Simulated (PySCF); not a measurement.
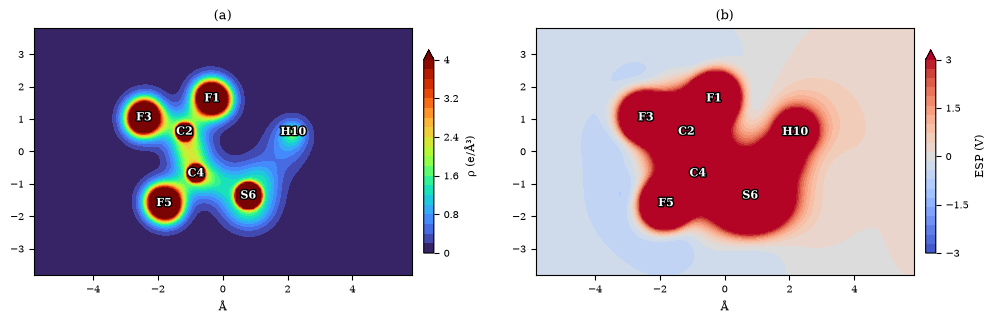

C4H5F3SSi (SMILES FC(F)=C(F)S[C@H]1C[SiH2]1). (a) electron density; (b) electrostatic potential on the plane of atoms C2, C4 and F5.

Geometry: GFN2-xTB.

Computed with PySCF 2.14.0, CAM-B3LYP/def2-SVPD, SCF density, gas phase.

Input file:

```
{"job": {"kind": "uv", "xc": "CAM-B3LYP", "basis": "def2-SVPD", "nstates": 8, "ntriplets": 3}, "charge": 0, "multiplicity": 1}
F     -1.468044     0.723303     1.638983
C     -2.160015     0.697425     0.501637
F     -3.060171     1.678288     0.484302
C     -1.958087    -0.161666    -0.498130
F     -2.780686    -0.093428    -1.557587
S     -0.757841    -1.434833    -0.607533
C      0.607055    -0.759772     0.353194
C      1.983385    -0.918412    -0.304726
Si     1.450606     0.877822    -0.128079
H      0.540308    -1.080235     1.385017
H      1.973484    -1.372892    -1.286145
H      2.749658    -1.354441     0.321331
H      0.928589     1.539434    -1.307611
H      1.951081     1.658934     0.983181
```

Launched as:

```sh
OMP_NUM_THREADS=1 python probes_run.py task.json out
```

Question: Describe what can be read from this map.

Answer: The plane passes through F, C, S and H nuclei. C–F (1.33 Å): ρ is about 2.4 e/Å³ halfway. C–C (1.33 Å): the density is about 2.3 e/Å³ at the midpoint. C–S (1.75 Å): ρ is about 1.4 e/Å³ halfway. Outside the dense part of the molecule the potential is most negative (−0.7 V) near F5.

Time and hardware: the TDDFT CAM-B3LYP/def2-SVPD run behind this (14 atoms in its input) needed 2.2 min (wall time) on one thread of Arm Neoverse N1, with a peak memory of 1.1 GiB. The host was shared, so the time is rough.
